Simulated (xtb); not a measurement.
Run report: C2H5OSi2, molecular dynamics

The run: molecular dynamics of C2H5OSi2, multiplicity 2. Method and program: GFN1-xTB (xtb 6.7.1).

The geometry was optimised with GFN1-xTB.

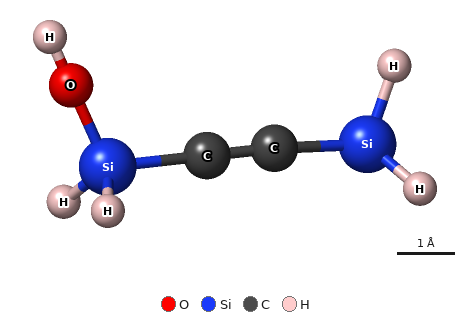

The starting structure (ball-and-stick view, seen at a tilt). Bond lengths as drawn: C–C 1.24 Å, C–Si 1.81 to 1.85 Å, H–O 0.95 Å, H–Si 1.45 to 1.46 Å and O–Si 1.60 Å.

## Input (start.xyz)
```
10
start
O     -2.118310    -1.646829    -0.088250
Si    -0.548750    -1.760829     0.202074
C      0.262448    -0.114833    -0.010871
C      0.796278     0.998829    -0.108845
Si     1.733255     2.497376    -0.483820
H     -3.047468    -1.568757    -0.254448
H      0.013169    -2.693419    -0.749539
H     -0.362974    -2.183472     1.572084
H      2.475286     2.895610     0.709303
H      0.797076     3.576324    -0.787687
```

## File .CHRG
```
0
```

## File .UHF
```
1
```

## File input.inp
```
$md
   temp=500
   time=0.2
   step=0.5
   dump=20
   hmass=1
   shake=0
   nvt=false
$end
```

Hardware: 1 thread of AMD EPYC (Zen 3), 189 GiB of memory available, shared host.

Launched with:
```bash
xtb start.xyz -I input.inp --md --gfn 1 > start.out
```

## The program's output
```
* xtb version 6.7.1
   ID    Z sym.   atoms
    1    8 O      1
    2   14 Si     2, 5
    3    6 C      3, 4
    4    1 H      6-10

           -------------------------------------------------
          |                Calculation Setup                |
           -------------------------------------------------

          program call               : xtb start.xyz -I input.inp --md --gfn 1
          coordinate file            : start.xyz
          omp threads                :                     1

           -------------------------------------------------
          |                 G F N 1 - x T B                 |
           -------------------------------------------------

      * Hamiltonian:
        H0-scaling (s, p, d)           1.850000    2.250000    2.000000
        zeta-weighting                 0.000000
      * Dispersion:
        s8                             2.400000
        a1                             0.630000
        a2                             5.000000
        s9                             0.000000
      * Repulsion:
        kExp                           1.500000
        rExp                           1.000000
      * Coulomb:
        alpha                          2.000000
        third order                    atomic
        anisotropic                    false
      * Halogen bond correction:
        rad-scale                      1.300000
        damping                        0.440000

          ...................................................
          :                      SETUP                      :
          :.................................................:
          :  # basis functions                  42          :
          :  # atomic orbitals                  40          :
          :  # shells                           22          :
          :  # electrons                        27          :
          :  # halogen bonds                     0          :
          :  max. iterations                   250          :
          :  Hamiltonian                  GFN1-xTB          :
          :  restarted?                      false          :
          :  GBSA solvation                  false          :
          :  PC potential                    false          :
          :  electronic temp.          300.0000000     K    :
          :  accuracy                    1.0000000          :
          :  -> integral cutoff          0.2500000E+02      :
          :  -> integral neglect         0.1000000E-07      :
          :  -> SCF convergence          0.1000000E-05 Eh   :
          :  -> wf. convergence          0.2000000E-04 e    :
          :  Broyden damping             0.4000000          :
          :  net charge                          0          :
          :  unpaired electrons                  1          :
          ...................................................

 iter      E             dE          RMSdq      gap      omega  full diag
   1    -15.4639118 -0.154639E+02  0.751E+00    1.99       0.0  T
   2    -15.4909218 -0.270101E-01  0.451E+00    1.51       1.0  T
   3    -15.4836861  0.723575E-02  0.101E+00    1.73       1.0  T
   4    -15.4933687 -0.968258E-02  0.329E-01    1.49       1.0  T
   5    -15.4939723 -0.603617E-03  0.106E-01    1.55       1.0  T
   6    -15.4940684 -0.961291E-04  0.196E-02    1.54       1.6  T
   7    -15.4940699 -0.146887E-05  0.347E-03    1.54       9.1  T
   8    -15.4940699 -0.536562E-07  0.774E-04    1.54      40.8  T
   9    -15.4940699 -0.120302E-09  0.218E-04    1.54     145.1  T
  10    -15.4940699 -0.360226E-09  0.352E-05    1.54     897.4  T
  11    -15.4940699 -0.337508E-11  0.205E-05    1.54    1544.0  T

   *** convergence criteria satisfied after 11 iterations ***

         #    Occupation            Energy/Eh            Energy/eV
      -------------------------------------------------------------
         1        2.0000           -0.7800067             -21.2251
       ...           ...                  ...                  ...
         8        2.0000           -0.4898734             -13.3301
         9        2.0000           -0.4728607             -12.8672
        10        2.0000           -0.4590250             -12.4907
        11        2.0000           -0.4461643             -12.1407
        12        2.0000           -0.4426144             -12.0442
        13        2.0000           -0.4367022             -11.8833
        14        1.0000           -0.3293112              -8.9610 (HOMO)
        15                         -0.2727341              -7.4215 (LUMO)
        16                         -0.2586915              -7.0394
        17                         -0.1801966              -4.9034
        18                         -0.1630704              -4.4374
        19                         -0.1437345              -3.9112
       ...                                ...                  ...
        40                          1.4665549              39.9070
      -------------------------------------------------------------
                  HL-Gap            0.0565771 Eh            1.5395 eV
             Fermi-level           -0.3420146 Eh           -9.3067 eV

 SCC (total)                   0 d,  0 h,  0 min,  0.028 sec
 SCC setup                      ...        0 min,  0.000 sec (  1.048%)
 Dispersion                     ...        0 min,  0.000 sec (  0.378%)
 classical contributions        ...        0 min,  0.000 sec (  0.155%)
 integral evaluation            ...        0 min,  0.005 sec ( 18.391%)
 iterations                     ...        0 min,  0.008 sec ( 28.492%)
 molecular gradient             ...        0 min,  0.014 sec ( 49.283%)
 printout                       ...        0 min,  0.001 sec (  2.075%)

         :::::::::::::::::::::::::::::::::::::::::::::::::::::
         ::                     SUMMARY                     ::
         :::::::::::::::::::::::::::::::::::::::::::::::::::::
         :: total energy             -15.296193227382 Eh    ::
         :: gradient norm              0.000103750470 Eh/a0 ::
         :: HOMO-LUMO gap              1.539541711525 eV    ::
         ::.................................................::
         :: SCC energy               -15.494069943943 Eh    ::
         :: -> electrostatic           0.036126193239 Eh    ::
         :: repulsion energy           0.201306876548 Eh    ::
         :: dispersion energy         -0.003430159987 Eh    ::
         :: halogen bond corr.         0.000000000000 Eh    ::
         :: add. restraining           0.000000000000 Eh    ::
         :: total charge               0.000000000000 e     ::
         :::::::::::::::::::::::::::::::::::::::::::::::::::::

           -------------------------------------------------
          |                Property Printout                |
           -------------------------------------------------

    * Orbital Energies and Occupations

         #    Occupation            Energy/Eh            Energy/eV
      -------------------------------------------------------------
         1        2.0000           -0.7800067             -21.2251
         2        2.0000           -0.6527856             -17.7632
         3        2.0000           -0.6249361             -17.0054
         4        2.0000           -0.6019496             -16.3799
         5        2.0000           -0.5568905             -15.1538
         6        2.0000           -0.5567113             -15.1489
         7        2.0000           -0.5551129             -15.1054
         8        2.0000           -0.4898734             -13.3301
         9        2.0000           -0.4728607             -12.8672
        10        2.0000           -0.4590250             -12.4907
        11        2.0000           -0.4461643             -12.1407
        12        2.0000           -0.4426144             -12.0442
        13        2.0000           -0.4367022             -11.8833
        14        1.0000           -0.3293112              -8.9610 (HOMO)
        15                         -0.2727341              -7.4215 (LUMO)
        16                         -0.2586915              -7.0394
        17                         -0.1801966              -4.9034
        18                         -0.1630704              -4.4374
        19                         -0.1437345              -3.9112
        20                         -0.1364582              -3.7132
        21                         -0.1259318              -3.4268
        22                         -0.1015973              -2.7646
        23                         -0.0603660              -1.6426
        24                         -0.0524610              -1.4275
        25                         -0.0386676              -1.0522
       ...                                ...                  ...
        40                          1.4665549              39.9070
      -------------------------------------------------------------
                  HL-Gap            0.0565771 Eh            1.5395 eV
             Fermi-level           -0.3420146 Eh           -9.3067 eV

  Mulliken/CM5 charges         n(s)   n(p)   n(d)
     1O    -0.49040 -0.67345   1.626  4.865  0.000
     2Si    0.34959  0.13049   1.134  1.658  0.859
     3C    -0.05034 -0.01147   1.198  2.853  0.000
     4C    -0.09971 -0.05768   1.170  2.930  0.000
     5Si    0.16454 -0.04879   1.404  1.991  0.441
     6H     0.37258  0.55092   0.627  0.000  0.000
     7H    -0.06975  0.02282   1.070  0.000  0.000
     8H    -0.06922  0.02337   1.069  0.000  0.000
     9H    -0.05344  0.03211   1.053  0.000  0.000
    10H    -0.05385  0.03169   1.054  0.000  0.000

Wiberg/Mayer (AO) data.
largest (>0.10) Wiberg bond orders for each atom

 ---------------------------------------------------------------------------
     #   Z sym  total        # sym  WBO       # sym  WBO       # sym  WBO
 ---------------------------------------------------------------------------
     1   8 O    2.310 --     2 Si   1.449     6 H    0.834
     2  14 Si   4.549 --     1 O    1.449     3 C    1.045     8 H    0.935
                             7 H    0.934     4 C    0.116
     3   6 C    3.901 --     4 C    2.514     2 Si   1.045     5 Si   0.269
     4   6 C    3.946 --     3 C    2.514     5 Si   1.240     2 Si   0.116
     5  14 Si   3.432 --     4 C    1.240    10 H    0.935     9 H    0.935
                             3 C    0.269
     6   1 H    0.861 --     1 O    0.834
     7   1 H    0.987 --     2 Si   0.934
     8   1 H    0.989 --     2 Si   0.935
     9   1 H    1.000 --     5 Si   0.935
    10   1 H    1.001 --     5 Si   0.935
 ---------------------------------------------------------------------------

Topologies differ in total number of bonds
Writing topology from bond orders to xtbtopo.mol

 dipole moment from electron density (au)
     X       Y       Z
  -0.5147   0.0960  -0.4400  total (Debye):    1.738

           -------------------------------------------------
          | TOTAL ENERGY              -15.296193227382 Eh   |
          | GRADIENT NORM               0.000103750470 Eh/α |
          | HOMO-LUMO GAP               1.539541711525 eV   |
           -------------------------------------------------
           -------------------------------------------------
          |               Molecular Dynamics                |
           -------------------------------------------------
 trajectories on xtb.trj or xtb.trj.<n>

 MD time /ps        :    0.20
 dt /fs             :    0.50
 SCC accuracy       :    2.00
 temperature /K     :  500.00
 max steps          :   400
 block length (av.) :  5000
 dumpstep(trj) /fs  :   20.00    40
 dumpstep(coords)/fs: 1000.00  2000
 H atoms mass (amu) :     1
 # deg. of freedom  :    30
 SHAKE off
         time (ps)    <Epot>      Ekin   <T>   T     Etot       error
      0    0.00      0.00000   0.1188    0.    0.   -15.17744    0.0000
    200    0.10    -15.16701   0.0348 1139.  733.   -15.19145    0.0030
 average properties
 Epot               :  -15.204430332602781
 Epot (accurate SCC):  -15.241942436028527
 Ekin               :   5.3789923260902296E-002
 Etot               :  -15.150640409341879
 T                  :   1132.3686907869937
 normal exit of md()

------------------------------------------------------------------------
------------------------------------------------------------------------
 total:
 *  cpu-time:     0 d,  0 h,  0 min,  9.500 sec
 * ratio c/w:     0.934 speedup
 SCF:
 *  cpu-time:     0 d,  0 h,  0 min,  0.028 sec
 * ratio c/w:     1.000 speedup
 MD:
 *  cpu-time:     0 d,  0 h,  0 min,  9.450 sec
 * ratio c/w:     0.934 speedup
```

## Standard error
```
normal termination of xtb
```

## Trajectory as extended XYZ (Å, eV, eV/Å), 10 frames, from step=0 to step=9
```
10
Properties=species:S:1:pos:R:3 step=0 time_fs=0.0 energy=-416.23062
O    -2.1183   -1.6468   -0.0882
Si   -0.5487   -1.7608    0.2021
C     0.2625   -0.1148   -0.0109
C     0.7963    0.9988   -0.1088
Si    1.7332    2.4974   -0.4838
H    -3.0475   -1.5688   -0.2545
H     0.0132   -2.6934   -0.7495
H    -0.3630   -2.1835    1.5721
H     2.4753    2.8956    0.7093
H     0.7971    3.5763   -0.7877
10
Properties=species:S:1:pos:R:3 step=1 time_fs=20.0 energy=-414.16162
O    -2.2643   -1.7536   -0.1630
Si   -0.6166   -1.8441    0.1859
C     0.4015   -0.1198    0.0787
C     0.9087    1.0743   -0.0017
Si    1.7404    2.6093   -0.4653
H    -2.5861   -1.1232    0.5552
H     0.1695   -2.6197   -0.6708
H    -0.7187   -2.7578    1.5320
H     2.9551    3.3846   -0.3906
H     1.1459    3.1732   -1.5456
10
Properties=species:S:1:pos:R:3 step=2 time_fs=40.0 energy=-414.72993
O    -2.1746   -1.6880   -0.1102
Si   -0.5985   -1.7869    0.1429
C     0.3202   -0.0935    0.2206
C     1.0992    0.9040    0.0229
Si    1.6327    2.6429   -0.4563
H    -3.1894   -1.6319   -0.2994
H    -0.4808   -2.7283   -1.1029
H    -0.0268   -2.0505    1.4740
H     3.1065    2.1437   -0.4595
H     1.3242    2.4481   -2.0202
10
Properties=species:S:1:pos:R:3 step=3 time_fs=60.0 energy=-414.40914
O    -2.1473   -1.5405    0.0032
Si   -0.5171   -1.6692    0.1049
C     0.2172   -0.0889    0.1550
C     1.0364    0.8386    0.0336
Si    1.5707    2.4542   -0.4473
H    -2.4975   -2.1381   -0.6891
H     0.6078   -2.1754   -0.7896
H    -0.6444   -2.5715    1.0632
H     3.0814    2.7093   -0.2964
H     1.1990    2.7239   -2.0364
10
Properties=species:S:1:pos:R:3 step=4 time_fs=80.0 energy=-415.04727
O    -2.0682   -1.4860   -0.1543
Si   -0.4854   -1.7515    0.1327
C     0.0853   -0.0077    0.2723
C     0.9779    0.8285    0.0591
Si    1.6311    2.4170   -0.5068
H    -2.9460   -1.3566    0.0794
H    -0.4045   -2.4021   -1.0797
H     0.2661   -2.3975    1.3540
H     2.3375    3.3916    0.1949
H     0.9297    2.9436   -1.6023
10
Properties=species:S:1:pos:R:3 step=5 time_fs=100.0 energy=-414.32790
O    -2.1199   -1.5028   -0.1428
Si   -0.5217   -1.8210    0.0971
C     0.1783   -0.0616    0.3375
C     0.8365    0.9643    0.1388
Si    1.7265    2.4626   -0.5900
H    -2.3124   -0.6470    0.1043
H     0.0442   -2.7832   -0.8468
H     0.1245   -2.5837    1.4401
H     1.4383    3.0521    0.7464
H     0.6348    3.0992   -1.0875
10
Properties=species:S:1:pos:R:3 step=6 time_fs=120.0 energy=-415.14236
O    -2.1031   -1.4419   -0.0563
Si   -0.5282   -1.8367    0.1433
C     0.4428   -0.1902    0.2150
C     0.6846    1.0413    0.0247
Si    1.6771    2.4565   -0.4983
H    -2.8489   -1.4321   -0.6796
H     0.1690   -2.1465   -1.1751
H    -0.9028   -2.7133    1.1434
H     2.4522    3.4874    0.3338
H     1.0084    3.1958   -1.6811
10
Properties=species:S:1:pos:R:3 step=7 time_fs=140.0 energy=-414.33796
O    -2.1122   -1.3648   -0.1329
Si   -0.5249   -1.7326    0.1660
C     0.5174   -0.2731    0.1357
C     0.6962    0.9780   -0.0729
Si    1.5989    2.4202   -0.4163
H    -2.7691   -2.1515   -0.1481
H    -0.4753   -2.6501   -0.9250
H     0.3458   -2.2636    1.1089
H     2.7083    3.1234    0.2215
H     1.2827    2.9505   -1.9048
10
Properties=species:S:1:pos:R:3 step=8 time_fs=160.0 energy=-414.65776
O    -2.0772   -1.4441   -0.0335
Si   -0.4964   -1.7318    0.1397
C     0.3455   -0.2303   -0.0958
C     0.9259    0.8780   -0.0850
Si    1.5638    2.4505   -0.4110
H    -2.9714   -1.0028    0.1164
H     0.2004   -2.7228   -0.6017
H    -0.9841   -2.1252    1.5992
H     2.3151    2.8115    0.7258
H     1.4646    3.1315   -1.5632
10
Properties=species:S:1:pos:R:3 step=9 time_fs=180.0 energy=-414.79223
O    -2.1731   -1.4849   -0.0326
Si   -0.5962   -1.8836    0.2556
C     0.2837   -0.1250   -0.2588
C     1.1619    0.7733   -0.2238
Si    1.5601    2.6145   -0.3614
H    -2.3128   -0.8102   -0.6680
H    -0.1344   -2.9049   -0.8076
H     0.1611   -2.2667    1.5886
H     2.4416    3.2906    0.6793
H     2.2157    3.0875   -1.5515
```

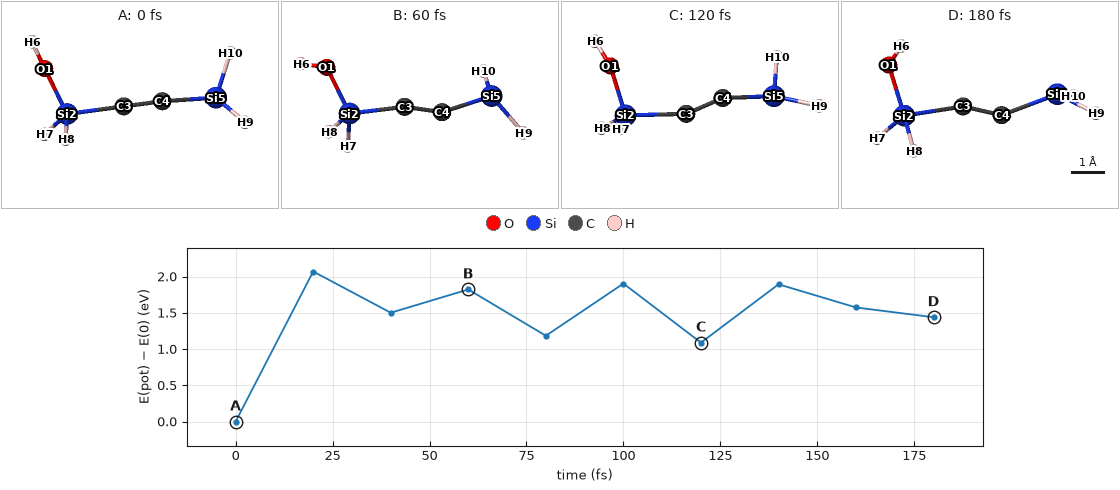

Frames of the molecular dynamics (ball-and-stick, seen at a tilt) above the curves, on which the letters mark them. The trajectory kept here has 10 frames over 180 fs. The potential energy ends 1.438 eV above its first value. After an unweighted best fit of the last frame on the first, the root-mean-square displacement is 0.59 Å, and H10 has moved furthest (0.98 Å).

## Results in brief

```json
{"quantity": "outcome", "value": "finished"}
{"quantity": "trajectory", "value": "10 frames kept, 180 fs"}
{"quantity": "electrons treated", "value": "27"}
{"quantity": "potential energy (first step)", "value": "−15.296193 hartree"}
{"quantity": "dispersion energy (first step)", "value": "−0.003430 hartree"}
{"quantity": "basis functions (first step)", "value": "42"}
{"quantity": "wall time", "value": "10 s"}
{"quantity": "peak memory", "value": "0.07 GiB"}
```

## Notes

Settings chosen away from the usual ones: method = gfn1-xtb; task = md; geo = {"prev": "A"}; x = {"md_temperature": 500, "md_time": 0.2, "time_step": 0.5, "md_dump": 20, "hydrogen_mass": 1, "shake": 0, "nvt": "false"}. The record of the run, not the program, notes: no spin polarisation: high-spin states lie too high. So short a trajectory is not equilibrated.
